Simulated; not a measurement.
# AlAs monolayer under uniaxial strain along a, the zigzag direction, with the width clamped

Wanted: the shifts of the zone-centre modes of AlAs monolayer with strain.

Calculated with an electronic-structure code; DFT PBEsol, scalar-relativistic, plane waves, PAW; PAW set soft_1.

### Step 1. The starting structure

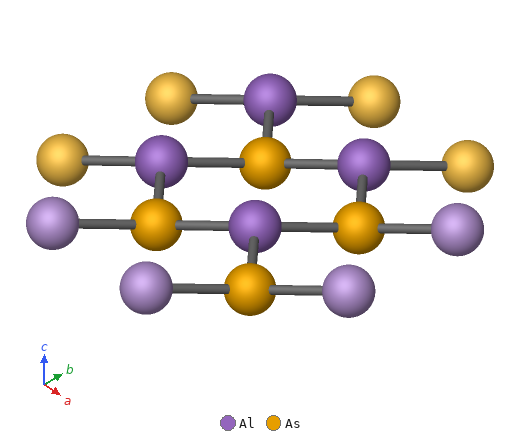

Start, viewed from a free direction; aluminium purple, arsenic orange. 2×2×1 cells are drawn. Some periodic images of atoms are drawn too.

The cell holds 2 atoms: 1 Al and 1 As. Cell: a = 4.070 Å, b = 4.070 Å, c = 24.700 Å, α = 90.0°, β = 90.0°, γ = 120.0°. Vacuum lies along c. The height across the vacuum is the one that the program set for its solve, not the one typed.

### Step 2. Relaxation

Harmonic phonons are second derivatives at a point where the forces vanish, and they are wanted at zero stress, so atoms and cell are relaxed first. The program lengthens the typed cell of 20.0 Å along the normal to 24.7 Å, as its cut-off of the electrostatics needs, and moves no atom.

File input.yaml:

```yaml
crystal:
  lattice:
    - [4.07, 0.0, 0.0]
    - [-2.035, 3.52472, 0.0]
    - [0.0, 0.0, 20.0]
  atoms:
    - { symbol: Al, position: [0.333333, 0.666667, 0.51125] }
    - { symbol: As, position: [0.666667, 0.333333, 0.48875] }
  periodic: [true, true, false]
kpoints:
  mp_grid: { grid: [9, 9, 1] }
hamiltonian:
  xc: pbesol
  pseudopotentials: { kind: paw, paw: { folder: soft_1 }, xc_functional: pbe }
scf:
  occupations: { method: gaussian, width: 0.02 }
output:
  forces: true
  stress: true
  eigenvalues: true
  write_density: true
  write_potential: true
  elf: true
  volumetric_format: npy
relax:
  adjacent_minimum: "off"
  f_tol: 0.005
  max_steps: 80
  cell: { stress_2d_tol: 0.02 }
```

The run is started by

```console
dft run input.yaml --threads 4 --pin off --max-ram 16384MiB --backend cpu --events-out ev --progress --plain --runs-dir out
```

Numbers of over 12 decimals in the logs are rounded to 6 here.

Output:

```text
Warning: crystal.periodic: the lattice vector that does not repeat stood 0.000° off the slab's normal, 20.000 Å along it as the deck builds it. The run solves the slab on a vector along the normal, 24.700 Å long, with every atom where it was (on the deck's vector they left 19.55 Å outside them, and the widest stretch free of ions among them is 0.45 Å). A fractional position that the run reports is one of the run's ce [...]
Warning: the atoms were moved onto the symmetric positions of the space group found under crystal.symmetry.tolerance 1.0e-5 (fractional; no operation is sought that the atoms, as they stand in a round, miss by more than twice it, and no atom is moved by as much as it), and the run uses the moved positions. Before a round's move an operation carried an atom to 4.07e-6 Å from where it should land, the largest such dist [...]
crystal.periodic: the lattice vector that does not repeat stood 0.000° off the slab's normal, 20.000 Å along it as the deck builds it. The run solves the slab on a vector along the normal, 24.700 Å long, with every atom where it was (on the deck's vector they left 19.55 Å outside them, and the widest stretch free of ions among them is 0.45 Å). A fractional position that the run reports is one of the run's cell, which [...]
Engine: dft, aarch64-unknown-linux-gnu
Pseudopotentials: kind: paw
Pseudopotential: Al, paw, valence charge 3, recommended cutoff 420 eV (normal), soft_1/Al.paw
Pseudopotential: As, paw, valence charge 15, recommended cutoff 420 eV (normal), soft_1/As.paw
Functional definition: PBEsol
  exchange = pbesol_x
  correlation = pbesol_c
Crystal: 2 atoms, lattice volume = 354.337 Å³
Basis set: ecut = 420 eV, 6887 PW (Γ), exchange–correlation on 60×60×360 points (8 copies of the dense FFT grid, shifted against one another)
Bands: 13, of which v1, the nominal top of the filled ones, is band 9 counted from 1 (8 counted from 0)
Symmetry: 6 space group operations
Space group: P3m1 (ITA 156), of the structure as read, at distance tolerance 7.1e-5 Å
k-points: 12 of 81 (time reversal used)
Non-local potential: Al, projectors of the file, l = 0: 2, l = 1: 2, l = 2: 1
Non-local potential: As, projectors of the file, l = 0: 2, l = 1: 2, l = 2: 3, l = 3: 1
PAW form: soft (Blöchl's): semilocal exchange-correlation on the pseudo side does not see the compensation charge
PAW frozen core: Al, regenerated for the run's functional, and the local potential with it (the file was generated under x = pbe(κ = 0.804, μ = 0.219515), c = pbe(β = 0.066725))
PAW frozen core: As, regenerated for the run's functional, and the local potential with it (the file was generated under x = pbe(κ = 0.804, μ = 0.219515), c = pbe(β = 0.066725))
PAW one-centre angular grid: Al, 110 points (default); XC on 64 Gauss nodes
PAW one-centre angular grid: As, 590 points (default); XC on 64 Gauss nodes
Initial density: superposition of atomic densities (neutral atoms: chi_scale 0, normalization atom)
Initial wavefunctions: pseudopotential atomic-orbital guess
Functional: x = pbesol(κ = 0.804, μ = 0.123457), c = pbesol(β = 0.046)
SCF iter   1: F=—  HF=-5337.796648 eV  |F-HF|=—  |Δ(HF+E_count)|=         —  Δρ=1.55e-2  dr2=1.76e0  ethr=3.10e-3  ⟨swp⟩=10.8  Hψ=1405  notcnv=0
preconditioner: auto → none  [insulator: Δε(μ)=1.896 eV  Ē_g=9.265 eV  σ=0.020 eV  W_gap=1.00  n_scr=12 (ndim 8)  ℏωp=5.6 eV  f_vac=0.772  D(μ)=0.00/eV (n_scr^D=0)  ε∞_Penn≈1.4]
SCF iter   2: F=—  HF=-5337.457643 eV  |F-HF|=—  |Δ(HF+E_count)|=   3.39e-1  Δρ=7.57e-3  dr2=8.38e-1  ethr=3.10e-3  ⟨swp⟩=4.2  Hψ=435  notcnv=0
SCF iter   3: F=—  HF=-5337.343526 eV  |F-HF|=—  |Δ(HF+E_count)|=   1.14e-1  Δρ=4.66e-3  dr2=2.84e-1  ethr=3.10e-3  ⟨swp⟩=4.0  Hψ=557  notcnv=0
SCF iter   4: F=—  HF=-5337.294012 eV  |F-HF|=—  |Δ(HF+E_count)|=   4.95e-2  Δρ=2.31e-3  dr2=4.35e-2  ethr=1.58e-3  ⟨swp⟩=3.3  Hψ=286  notcnv=0
SCF iter   5: F=—  HF=-5337.285096 eV  |F-HF|=—  |Δ(HF+E_count)|=   8.92e-3  Δρ=5.80e-4  dr2=1.74e-3  ethr=2.42e-4  ⟨swp⟩=3.3  Hψ=299  notcnv=0
SCF iter   6: F=—  HF=-5337.284750 eV  |F-HF|=—  |Δ(HF+E_count)|=   3.46e-4  Δρ=1.10e-4  dr2=7.78e-5  ethr=9.68e-6  ⟨swp⟩=2.5  Hψ=262  notcnv=0
SCF iter   7: F=—  HF=-5337.284750 eV  |F-HF|=—  |Δ(HF+E_count)|=   1.12e-8  Δρ=2.81e-5  dr2=3.31e-6  ethr=4.32e-7  ⟨swp⟩=2.6  Hψ=227  notcnv=0
SCF iter   8: F=-5337.284750 eV  HF=-5337.284750 eV  |F-HF|=6.79e-9  |Δ(HF+E_count)|=   3.41e-7  Δρ=3.67e-6  dr2=5.13e-8  ethr=5.56e-10  ⟨swp⟩=15.3  Hψ=1656  notcnv=0
SCF 1 converged in 8 iterations: F = -5337.284750 eV  dr2 = 5.13e-8
  greatest PAW one-centre occupation: 0.999 electrons in one spin orbital (limit 2), on the As atom at site 1 (counted from 0), in its partial waves of l = 2
relax step   1: F+E_penalty+E_count = -5337.28474964 eV  Δ(F+E_penalty+E_count) = +0.000e0 eV  max|allowed force component| = 8.880e-2 eV/Å  Δτ_max = 0.0000 Å  P = -0.964 N/m  Ω = 354.337 Å³  fix = [c, alpha, beta]  reactions: c -0.000 N/m  (8 SCF iters, dr2 threshold 1.00e-7 eV, accepted)
Crystal: 2 atoms, lattice volume = 349.597 Å³
Basis set: ecut = 420 eV, 6827 PW (Γ), exchange–correlation on 60×60×360 points (8 copies of the dense FFT grid, shifted against one another)
Initial density: handed on by an earlier stage of this run
Initial wavefunctions: those handed on with the density
iter 1 solved again at ethr=5.89e-6 eV; its pass at ethr=3.10e-3 eV (dr2=1.06e-3 eV) is discarded
SCF iter   1: F=—  HF=-5337.293755 eV  |F-HF|=—  |Δ(HF+E_count)|=         —  Δρ=3.78e-4  dr2=1.09e-3  ethr=5.89e-6  ⟨swp⟩=2.8  Hψ=1304  notcnv=0
preconditioner: auto → none  [insulator: Δε(μ)=1.737 eV  Ē_g=8.705 eV  σ=0.020 eV  W_gap=1.00  n_scr=12 (ndim 8)  ℏωp=5.6 eV  f_vac=0.791  D(μ)=0.00/eV (n_scr^D=0)  ε∞_Penn≈1.4]
SCF iter   2: F=—  HF=-5337.293410 eV  |F-HF|=—  |Δ(HF+E_count)|=   3.46e-4  Δρ=1.52e-4  dr2=2.95e-4  ethr=5.89e-6  ⟨swp⟩=2.8  Hψ=270  notcnv=0
SCF iter   3: F=—  HF=-5337.293390 eV  |F-HF|=—  |Δ(HF+E_count)|=   1.93e-5  Δρ=1.09e-4  dr2=2.92e-4  ethr=1.64e-6  ⟨swp⟩=2.9  Hψ=284  notcnv=0
SCF iter   4: F=—  HF=-5337.293334 eV  |F-HF|=—  |Δ(HF+E_count)|=   5.60e-5  Δρ=2.91e-5  dr2=3.06e-6  ethr=1.62e-6  ⟨swp⟩=2.1  Hψ=191  notcnv=0
SCF iter   5: F=—  HF=-5337.293340 eV  |F-HF|=—  |Δ(HF+E_count)|=   5.38e-6  Δρ=8.32e-6  dr2=2.46e-7  ethr=1.70e-8  ⟨swp⟩=3.2  Hψ=251  notcnv=0
SCF iter   6: F=-5337.293340 eV  HF=-5337.293340 eV  |F-HF|=1.23e-9  |Δ(HF+E_count)|=   2.83e-8  Δρ=1.36e-6  dr2=6.24e-9  ethr=1.11e-9  ⟨swp⟩=15.6  Hψ=1423  notcnv=0
SCF 2 converged in 6 iterations: F = -5337.293340 eV  dr2 = 6.24e-9
relax step   2: F+E_penalty+E_count = -5337.29333974 eV  Δ(F+E_penalty+E_count) = -8.590e-3 eV  max|allowed force component| = 4.598e-2 eV/Å  Δτ_max = 0.0020 Å  P = -0.404 N/m  Ω = 349.597 Å³  energy of the carried Pulay correction = +7.052e-5 eV  fix = [c, alpha, beta]  reactions: c -0.000 N/m  (6 SCF iters, dr2 threshold 2.00e-7 eV, accepted)
Crystal: 2 atoms, lattice volume = 346.336 Å³
Basis set: ecut = 420 eV, 6815 PW (Γ), exchange–correlation on 60×60×360 points (8 copies of the dense FFT grid, shifted against one another)
iter 1 solved again at ethr=2.88e-6 eV; its pass at ethr=3.10e-3 eV (dr2=5.19e-4 eV) is discarded
SCF iter   1: F=—  HF=-5337.295361 eV  |F-HF|=—  |Δ(HF+E_count)|=         —  Δρ=2.79e-4  dr2=5.23e-4  ethr=2.88e-6  ⟨swp⟩=2.9  Hψ=1288  notcnv=0
preconditioner: auto → none  [insulator: Δε(μ)=1.820 eV  Ē_g=8.750 eV  σ=0.020 eV  W_gap=1.00  n_scr=12 (ndim 8)  ℏωp=5.6 eV  f_vac=0.792  D(μ)=0.00/eV (n_scr^D=0)  ε∞_Penn≈1.4]
SCF iter   2: F=—  HF=-5337.295182 eV  |F-HF|=—  |Δ(HF+E_count)|=   1.79e-4  Δρ=1.02e-4  dr2=8.00e-5  ethr=2.88e-6  ⟨swp⟩=2.8  Hψ=244  notcnv=0
SCF iter   3: F=—  HF=-5337.295185 eV  |F-HF|=—  |Δ(HF+E_count)|=   3.74e-6  Δρ=6.96e-5  dr2=1.13e-4  ethr=4.44e-7  ⟨swp⟩=3.5  Hψ=302  notcnv=0
SCF iter   4: F=—  HF=-5337.295164 eV  |F-HF|=—  |Δ(HF+E_count)|=   2.09e-5  Δρ=1.93e-5  dr2=5.33e-6  ethr=4.44e-7  ⟨swp⟩=2.0  Hψ=185  notcnv=0
SCF iter   5: F=-5337.295163 eV  HF=-5337.295163 eV  |F-HF|=4.92e-9  |Δ(HF+E_count)|=   1.11e-6  Δρ=5.69e-6  dr2=1.06e-7  ethr=1.11e-9  ⟨swp⟩=14.3  Hψ=1588  notcnv=0
SCF 3 converged in 5 iterations: F = -5337.295163 eV  dr2 = 1.06e-7
relax step   3: F+E_penalty+E_count = -5337.29516339 eV  Δ(F+E_penalty+E_count) = -1.824e-3 eV  max|allowed force component| = 7.090e-3 eV/Å  Δτ_max = 0.0039 Å  P = +0.030 N/m  Ω = 346.336 Å³  energy of the carried Pulay correction = +1.196e-4 eV  fix = [c, alpha, beta]  reactions: c +0.000 N/m  (5 SCF iters, dr2 threshold 2.00e-7 eV, accepted)
[...]
relax step   4: F+E_penalty+E_count = -5337.29518883 eV  Δ(F+E_penalty+E_count) = -2.545e-5 eV  max|allowed force component| = 5.959e-3 eV/Å  Δτ_max = 0.0014 Å  P = +0.005 N/m  Ω = 346.603 Å³  energy of the carried Pulay correction = +1.156e-4 eV  fix = [c, alpha, beta]  reactions: c +0.000 N/m  (6 SCF iters, dr2 threshold 3.14e-9 eV, accepted)
[...]
relax step   5: F+E_penalty+E_count = -5337.29520569 eV  Δ(F+E_penalty+E_count) = -1.685e-5 eV  max|allowed force component| = 3.135e-4 eV/Å  Δτ_max = 0.0029 Å  P = +0.001 N/m  Ω = 346.789 Å³  energy of the carried Pulay correction = +1.128e-4 eV  fix = [c, alpha, beta]  reactions: c +0.000 N/m  (6 SCF iters, dr2 threshold 2.22e-9 eV, accepted)
Basis set: ecut = 420 eV, 6827 PW (Γ), exchange–correlation on 54×54×360 points (8 copies of the dense FFT grid, shifted against one another)
Initial wavefunctions: pseudopotential atomic-orbital guess (no wavefunctions were taken with the density)
iter 1 solved again at ethr=8.50e-7 eV; its pass at ethr=3.10e-3 eV (dr2=1.53e-4 eV) is discarded
SCF iter   1: F=—  HF=-5337.295116 eV  |F-HF|=—  |Δ(HF+E_count)|=         —  Δρ=5.37e-6  dr2=2.40e-8  ethr=8.50e-7  ⟨swp⟩=5.1  Hψ=1970  notcnv=0
eigensolver tolerance schedule: the retry pair's looser diagonalisation over-reported the residual by 6371.67 of it (diagonalisation noise at an unbounded share of the residual, at the tolerance the schedule requests for it); recorded, not acted on — ethr = c·dr2/N_el stays at c = 1.0e-1
preconditioner: auto → none  [insulator: Δε(μ)=1.803 eV  Ē_g=8.739 eV  σ=0.020 eV  W_gap=1.00  n_scr=12 (ndim 8)  ℏωp=5.6 eV  f_vac=0.792  D(μ)=0.00/eV (n_scr^D=0)  ε∞_Penn≈1.4]
SCF iter   2: F=—  HF=-5337.295107 eV  |F-HF|=—  |Δ(HF+E_count)|=   8.93e-6  Δρ=2.48e-6  dr2=1.88e-8  ethr=1.33e-10  ⟨swp⟩=4.4  Hψ=418  notcnv=0
SCF iter   3: F=—  HF=-5337.295107 eV  |F-HF|=—  |Δ(HF+E_count)|=   1.41e-8  Δρ=1.53e-6  dr2=3.58e-8  ethr=1.05e-10  ⟨swp⟩=2.8  Hψ=243  notcnv=0
SCF iter   4: F=—  HF=-5337.295107 eV  |F-HF|=—  |Δ(HF+E_count)|=   4.49e-9  Δρ=5.06e-7  dr2=2.09e-10  ethr=1.05e-10  ⟨swp⟩=2.1  Hψ=184  notcnv=0
SCF iter   5: F=—  HF=-5337.295107 eV  |F-HF|=—  |Δ(HF+E_count)|=  4.73e-10  Δρ=1.57e-7  dr2=2.04e-11  ethr=1.16e-12  ⟨swp⟩=3.8  Hψ=313  notcnv=0
SCF iter   6: F=-5337.295107 eV  HF=-5337.295107 eV  |F-HF|=2.73e-12  |Δ(HF+E_count)|=  7.00e-11  Δρ=1.86e-8  dr2=4.76e-13  ethr=1.00e-12  ⟨swp⟩=9.0  Hψ=1039  notcnv=0
SCF 6 converged in 6 iterations: F = -5337.295107 eV  dr2 = 4.76e-13
relax step   6: F+E_penalty+E_count = -5337.29510713 eV  Δ(F+E_penalty+E_count) = +9.855e-5 eV  max|allowed force component| = 3.082e-4 eV/Å  Δτ_max = 0.0000 Å  P = +0.000 N/m  Ω = 346.789 Å³  fix = [c, alpha, beta]  reactions: c +0.000 N/m  stress off target by 2.05e-4 N/m on what of the cell is left free  SCF on the basis re-selected at this cell (its energy is not comparable with the rows above)  (6 SCF iters)
basis re-selected at this cell: Δ(F+E_penalty+E_count) = +9.855e-5 eV, ΔP = -0.001 N/m vs the last step (what re-selecting the basis moved, of the pressure what is left beyond the Pulay correction that the steps carried, after the strain that the cell walked since its last selection, with what the two solves' SCF thresholds leave and, on support functions, any second-order correction that the steps lacked; it is no measure of the basis error at this ecutwfc). The dense FFT grid was sized anew with the basis: this SCF ran on 27×27×180 points, the steps before it on 30×30×180, so part of this shift can come from that change (see relax.cell in the input reference). [rest of the remark cut]
WARN: The input density's exchange-correlation potential varies sharply where the density is thin. Do not read a vacuum level from v_tot or v_xc, or from such a field of the output density. On a cell that repeats whose density bears no net charge and no dipole along the vacuum's axis use v_es (v_loc + v_h of the components); under efield.dipole_correction with no amplitude use v_es + v_field, which holds any external [...]
SCF converged after 6 iterations
Free energy (F): -5337.295107 eV
Harris-Foulkes:  -5337.295107 eV  (|F-HF|=2.73e-12)
Internal energy: -5337.295107 eV  (E = F + TS)
E sigma→0 (E₀):  -5337.295107 eV
Fermi energy:    -4.359620 eV
--- Per-component energies (eV) ---
  E_band       = -470.654209
  E_kinetic    = 118.793065
  E_local      = -13922.046090  (includes V_loc(G=0)·N_el)
  E_nonlocal   = -381.603645
  E_hartree    = 6966.031593
  E_xc         = -105.831254
  E_vxc        = -100.979484  (∫ρ·V_xc dr)
  E_paw        = -2427.973307  (= ΣΔE_a)
  E_vpaw       = -116.881250  (= ΣTr[D̂ρ^β])
  E_aug_tail   = -0.000009  (compensation charges beyond the density's cutoff)
  E_ewald      = 4414.348970
  E_core_change = 0.985569  (= ΣΔE_core)
  E_smearing   = -0.000000  (= −TS)
  E_closure    = -0.000000  (closes the sum)
  Σ components = -5337.295107   (vs F -5337.295107, Δ=0.00e0)
--- Forces (eV/Å), atoms counted from 1 ---
  atom   1  Al     0.00000000    -0.00000000    -0.00030806
  atom   2  As     0.00000000     0.00000000     0.00030833
  max |Σ_I F_I| component: 2.75e-7 eV/Å
--- 2D stress c σ (N/m, compression-positive) ---
        0.000205      -0.000000       0.000000
        0.000000       0.000205       0.000000
        0.000000       0.000000       0.000000
  P = ½ c Tr σ = 0.0002 N/m
--- Band table (eV; the first three rows and the last of 12) ---
  k-point 0: bands = [... 5 lower, -16.2088, -7.3348, -5.8214, -5.8214, -3.4582, -1.4277, -0.5077, -0.5077]
  k-point 1: bands = [... 5 lower, -16.1087, -7.3131, -6.6428, -5.9954, -2.7894, -1.2739 (-1.2741°), -0.5893, -0.0731]
  k-point 2: bands = [... 5 lower, -15.8278, -8.3149, -6.7420, -6.3660, -2.4651, -1.4475 (-1.4475°), 0.0560, 0.3072]
  k-point 11: bands = [... 5 lower, -14.8927, -10.2137, -8.5507, -5.2612, -3.0730, -0.2593, 1.0946, 1.6809]
  ° read free of the cell's end (the report's vacuum.weakly_bound_levels)
--- Relaxed structure (5 steps of the walk, 5 accepted, 1 SCFs on fresh bases) ---
  F+E_penalty+E_count = -5337.29510713 eV   max|allowed force component| = 3.082e-4 eV/Å   (the final SCF, on the basis selected at the relaxed cell)
  cell:  # Å, volume = 346.7891 Å³
    - [4.026419, -1.612766150529447e-18, 0]
    - [-2.013209, 3.486981, 0]
    - [0, 0, 24.7]
  atoms:
    - { symbol: Al, position: [0.333333, 0.666667, 0.413552] }
    - { symbol: As, position: [0.666667, 0.333333, 0.396164] }
```

Run time: 13 s. Hardware: 4 threads of Arm Neoverse V1, shared host; peak memory 0.59 GiB; 48 s of CPU time.

Step by step:

```csv
step,energy less that of the first step (eV),largest force component (eV/Å),volume (Å³)
1,0.0000,0.0888,354.34
2,-0.0086,0.0460,349.60
3,-0.0104,0.0071,346.34
4,-0.0104,0.0060,346.60
5,-0.0105,0.0003,346.79
6*,-0.0104,0.0003,346.79
```

Relaxation steps marked * repeat the geometry before them on a plane-wave basis chosen anew for their cell, so energy and pressure can jump there.

Forces are held to the 6 operations that the run works with; a distortion that breaks them can't arise in this run.

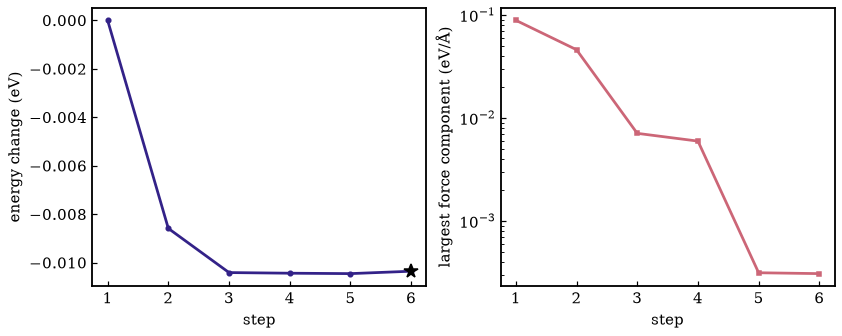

Energy and largest force along the relaxation. Stars mark steps on a basis chosen anew.

| cell as run | before | after | change |
| --- | --- | --- | --- |
| a (Å) | 4.070 | 4.026 | -1.1 % |
| b (Å) | 4.070 | 4.026 | -1.1 % |

The atoms that moved most (Å, along periodic axes as changes of fractional coordinates times the final cell, across vacuum about the mean position):

```csv
atom,dx,dy,dz,length
Al1,0.000,0.000,-0.010,0.010
As2,0.000,0.000,0.010,0.010
```

Final coordinates:

```
Al As
1.0
     4.02642    0.00000    0.00000
    -2.01321    3.48698    0.00000
     0.00000    0.00000   24.70000
Al As
1 1
Direct
  0.33333 0.66667 0.41355
  0.66667 0.33333 0.39616
```

Numbers from this step:

* gap on the k-mesh: 1.803 eV
* area per atom: 7.02 Å²

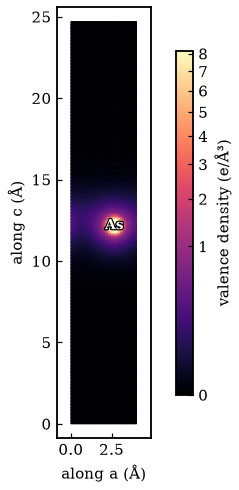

Valence density in the ac plane at fractional y = 0.333, with atoms of As within 0.2 Å of it. It is the smooth field of the valence electrons, not physical close to the nuclei. The colour scale is stretched toward low values.

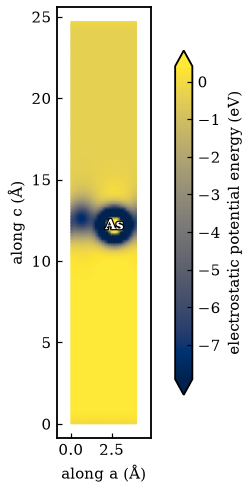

Electrostatic potential energy in the ac plane at fractional y = 0.333, with atoms of As within 0.2 Å of it. With pseudopotentials it is smooth inside the atoms' cores, unlike the true potential.

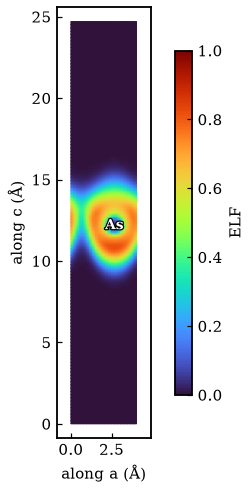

ELF in the ac plane at fractional y = 0.333, with atoms of As within 0.2 Å of it. It is the smooth field of the valence electrons, not physical close to the nuclei.

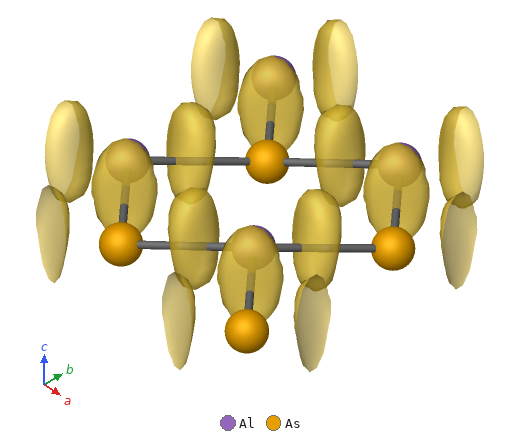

Surface of ELF = 0.83. 2×2×1 cells are drawn.

The relaxation ends with a largest force component of 3.1e-4 eV/Å.

(Part 1 of 3 ends here.)

[Logs are printed without paths, hosts, clocks, repeated set-up lines and the standing remarks that a program may print on its own settings, such as how far it seeks lower states.]

[Hosts, paths, dates, database ids (printed as entryN), source tags and the programs' standing remarks are cut or masked in the printed files.]
